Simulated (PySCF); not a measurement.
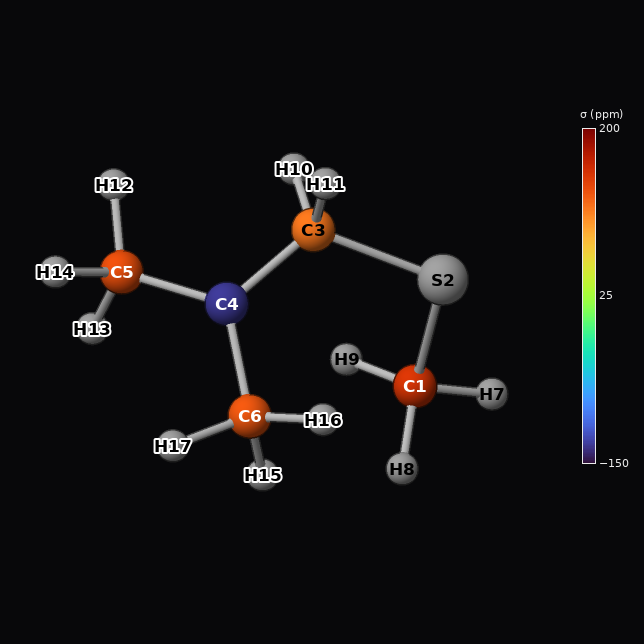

Atoms are coloured by their isotropic NMR shieldings (C only, the others grey). The species has charge +1 and is a spin singlet. Geometry: a distorted geometry made from a computed GFN2-xTB structure, not a minimum. Method: GIAO PBE0/pcSseg-1 NMR shielding, non-relativistic, gas phase (PySCF 2.14.0).

List the isotropic NMR shieldings of the C atoms.

| atom | σ (ppm) |
| --- | --- |
| C1 | 150.9 |
| C3 | 116.0 |
| C4 | −130.7 |
| C5 | 134.9 |
| C6 | 131.1 |

Timing: the PBE0/pcSseg-1 NMR shielding run behind this (17 atoms in its input) took 18 s of wall time on one thread of Arm Neoverse V2, with a peak memory of 0.75 GiB. The host was shared with other jobs, which can slow a run.
